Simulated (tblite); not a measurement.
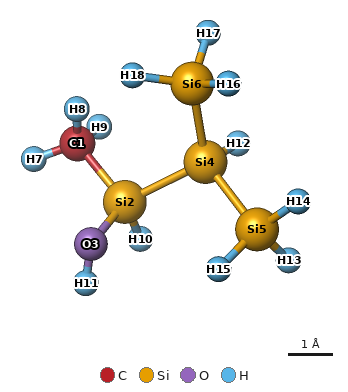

This is the input geometry for a relaxation of CH$_{12}$OSi$_{4}$. The picture is a ball-and-stick view, seen at a tilt.

Level of theory: tblite, GFN2-xTB geometry optimisation, gas phase.

```xyz
18

C     2.4126   -0.7235   -0.6230
Si    1.2755    0.6895   -0.1742
O     1.6012    1.3240    1.3824
Si   -0.8097    0.0047   -0.4493
Si   -2.1627    1.5814    0.3289
Si   -1.2219   -2.0106    0.3937
H     3.4590   -0.5138   -0.3598
H     2.0244   -1.6226   -0.0890
H     2.2959   -0.8710   -1.7255
H     1.5033    1.7611   -1.1489
H     1.9575    2.2451    1.2809
H    -1.0398   -0.0998   -1.9007
H    -2.3145    2.5725   -0.7594
H    -3.4643    0.9778    0.6327
H    -1.5506    2.2148    1.4973
H    -2.4814   -2.0470    1.1470
H    -1.3348   -2.9718   -0.7163
H    -0.1584   -2.5045    1.2714
```

Q: Predict the outcome.

A: The largest move after the best rigid fit is that of H17, 0.93 Å. Largest moves by element: H 0.93 Å, O 0.35 Å, Si 0.29 Å, C 0.22 Å. Near-neighbour distances that change, for instance: Si4–Si5 2.219 → 2.327 Å, Si2–Si4 2.212 → 2.317 Å, Si2–O3 1.712 → 1.639 Å, O3–H11 0.993 → 0.953 Å. Bond angles that change, for instance: O3–Si2–Si4 114.0° → 98.3°, Si4–Si2–H10 106.9° → 120.3°, Si2–O3–H11 108.6° → 122.1°. Among other motions, groups turn about Si2–O3 by about 60°, Si4–Si6 by about 40°. The energy falls by 0.772 eV in 167 geometry steps. The run took 1.6 s on 1 thread of Arm Neoverse V1, on a shared host.

Final geometry:

```xyz
18

C     2.5448   -0.6898   -0.8009
Si    1.3201    0.7287   -0.4543
O     1.4172    1.1915    1.1147
Si   -0.9051    0.0826   -0.4757
Si   -2.3484    1.7098    0.3505
Si   -1.2154   -2.0011    0.5280
H     3.5789   -0.3928   -0.6409
H     2.3480   -1.5430   -0.1563
H     2.4630   -1.0333   -1.8271
H     1.7758    1.8581   -1.2877
H     2.2458    1.4292    1.5219
H    -1.2603   -0.1022   -1.9093
H    -2.3912    2.9338   -0.4568
H    -3.7371    1.2396    0.4267
H    -1.9861    2.1274    1.7065
H    -2.6260   -2.3841    0.6558
H    -0.5721   -3.1065   -0.1927
H    -0.6608   -2.0416    1.8857
```

The end point in the same view:

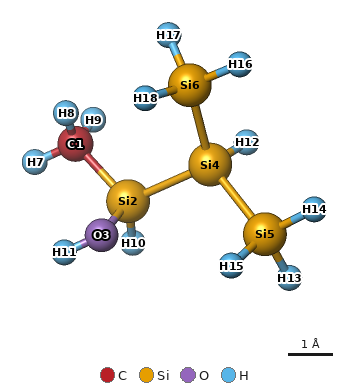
